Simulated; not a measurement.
CH₂BClF: single-point calculation

CH₂BClF, multiplicity 2, computed with HF/def2-SVP, UHF.

The geometry was optimised with PBE0/def2-SVP.

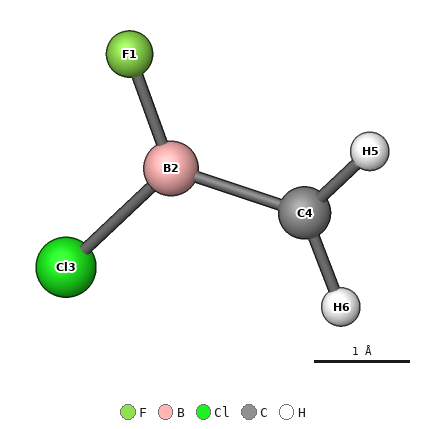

Figure 1. The structure as given in the input (ball-and-stick view, seen at a tilt; atoms are numbered from 1 in the order of the input).

Key numbers

```csv
quantity,value
outcome,converged
total energy,−622.462483 hartree
basis functions,70
⟨S²⟩,0.758
SCF solution under orbital rotations,stable
hardware,"1 thread of Arm Neoverse V1, 24 GiB of memory available, shared host"
wall time,0.64 s
peak memory,0.12 GiB
```

The input
```yaml
crystal:
  periodic: [false, false, false]
  atoms:
    - {symbol: F, position_ang: [1.478351, -0.789094, 1.003731]}
    - {symbol: B, position_ang: [0.336740, -0.764514, 0.334597]}
    - {symbol: Cl, position_ang: [-0.204788, -2.275756, -0.391155]}
    - {symbol: C, position_ang: [-0.475383, 0.524798, 0.198949]}
    - {symbol: H, position_ang: [-0.138443, 1.463470, 0.650839]}
    - {symbol: H, position_ang: [-1.419977, 0.569296, -0.349261]}
basis:
  gaussian:
    orbitals: def2-SVP
magnetization:
  spin_polarized: true
  initial_magnetization: 1
hamiltonian:
  xc: hf
```

Command:
```bash
dft run input.yaml --threads 1 --pin off --max-ram 3480MiB --events-out events.jsonl --progress --plain --runs-dir runs
```

What the program printed
```
Functional definition: HF
  name "HF"
  exchange = exact_x
  correlation = 0
679 factors; integrals over basis functions are off by at most 9.7e-4 eV
mean field evaluation 1: about -16936.2435 eV, gradient 1.8e1 eV
mean field evaluation 2: about -16936.3075 eV, gradient 1.9e1 eV
mean field evaluation 4: about -16938.0245 eV, gradient 2.2e0 eV
mean field evaluation 8: about -16938.0653 eV, gradient 2.9e-1 eV
mean field -16938.06704789 eV, -622.4624829757 hartree, gradient 2.4e-5 eV, S^2 0.757801; 0 other end points of the search recorded, 0 dependent functions left out
reference -16938.06704789 eV, -622.4624829757 hartree; 20, 19 occupied and 50, 51 virtual orbitals, 679 factors
Total energy: -16938.06704789 eV, -622.4624829757 hartree
```
